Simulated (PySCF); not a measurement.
**C5H16OSi2 (SiHMe2(OSiMe3)): density, localisation and related maps**

```tsv
atom	x (Å)	y (Å)	z (Å)
Si	1.0293	1.4187	-0.2404
H	1.2046	1.7056	1.2239
C	2.6983	1.4150	-1.0808
H	3.2067	2.3842	-0.9567
H	2.5874	1.2208	-2.1592
H	3.3454	0.6307	-0.6591
C	-0.1069	2.7094	-0.9819
H	0.2961	3.7247	-0.8389
H	-1.1017	2.6703	-0.5111
H	-0.2352	2.5402	-2.0627
O	0.3472	-0.0864	-0.4213
Si	-0.6567	-1.1606	0.3741
C	0.3555	-2.0991	1.6420
C	-1.3527	-2.3213	-0.9170
C	-2.0313	-0.1978	1.2158
H	-0.2595	-2.8386	2.1792
H	0.7844	-1.4103	2.3871
H	1.1868	-2.6346	1.1573
H	-0.5431	-2.8539	-1.4397
H	-2.0166	-3.0726	-0.4605
H	-1.9332	-1.7657	-1.6699
H	-1.6202	0.5245	1.9394
H	-2.6272	0.3628	0.4780
H	-2.7151	-0.8664	1.7625
```

Geometry: PBE0-D3(BJ)/def2-SVP.

The calculation used PBE0/pcSseg-1, SCF density, gas phase, non-relativistic in PySCF.

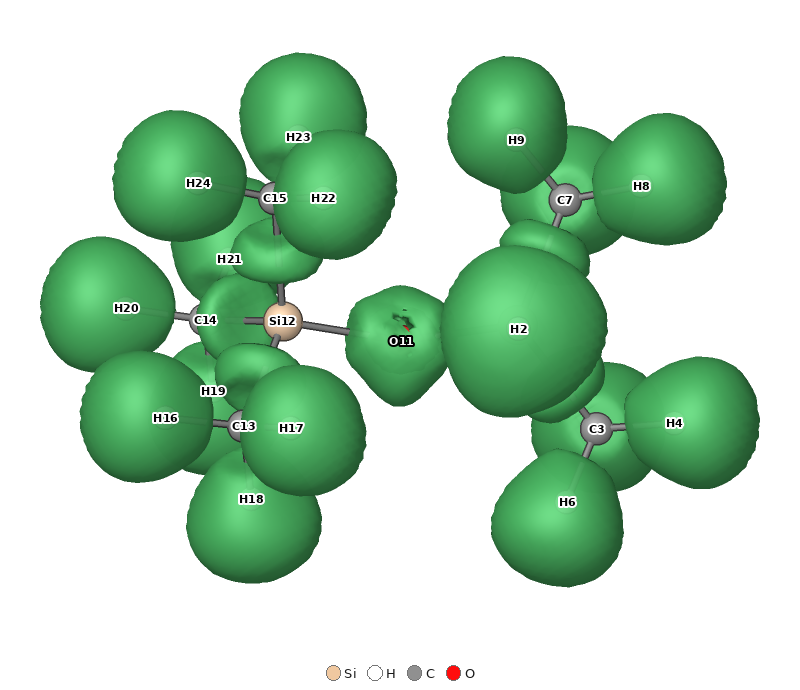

Figure 1. Isosurface of the ELF at 0.8 (green), seen across its widest extent. Core shells and regions of very low density are left out.

**Identify the bonds, lone pairs and shells in this picture.**

The ELF exceeds this value in five regions between bonded C–Si atoms (shared pairs), 16 regions around hydrogen nuclei and one region wrapped around O (its lone pairs, merged into a ring or cap).


Si–O (1.66 Å): the ELF peaks at about 0.85 between the atoms: a shared but strongly polarised pair. C–Si (1.87 Å): the ELF peaks at about 0.95 between the atoms (a shared electron pair).

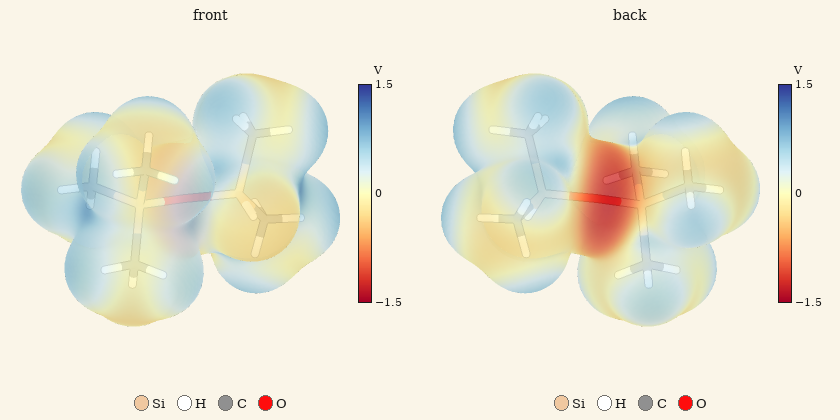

Figure 2. The molecular electrostatic potential painted on the density surface at 0.002 e/bohr³, seen from the front and from behind; red is negative and blue positive.

**Where is the surface potential most negative and most positive?**

The most negative region (about −1.2 V) lies over O11, the most positive (about +0.9 V) over Si1 and Si12. O11 is a likely acceptor of a hydrogen bond.

**What dipole moment does the calculation give?**

Its dipole moment is 0.34 D.

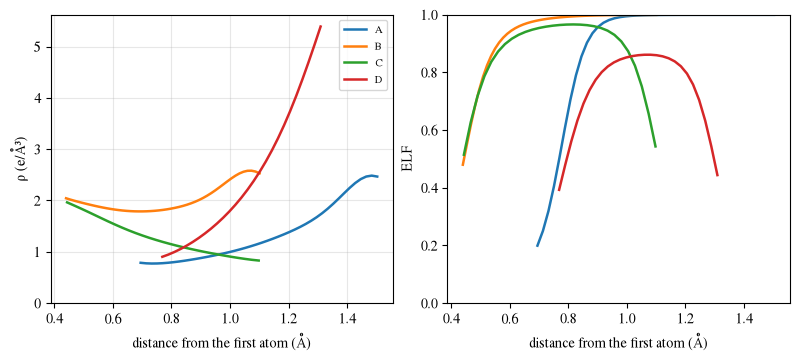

Figure 3. Electron density and ELF along straight lines between neighbouring atoms. The curves leave out the atomic cores.

**Which curve belongs to which contact (C–H, C–Si, Si–H and Si–O)? The first atom named is at distance zero.**

Curve A: Si–H (1.50 Å): ρ at the midpoint is about 0.77 e/Å³; the ELF climbs to about 1 towards the hydrogen, as it does in any bond to H. Curve B: C–H (1.10 Å): the density is about 1.9 e/Å³ at the midpoint; the ELF climbs to about 1 towards the hydrogen; a covalent bond by its length. Curve C: C–Si (1.87 Å): ρ is about 0.97 e/Å³ halfway; the ELF peaks at about 0.95 between the atoms (localised, covalent bonding). Curve D: Si–O (1.66 Å): ρ at the midpoint is about 1.1 e/Å³; the ELF peaks at about 0.85 between the atoms: a shared but strongly polarised pair.

Time and hardware: the PBE0/pcSseg-1 NMR shielding run behind this (24 atoms in its input) took 26 s of wall time on 2 threads of Intel Xeon 6975P-C, with a peak memory of 2 GiB. The host was shared with other jobs.
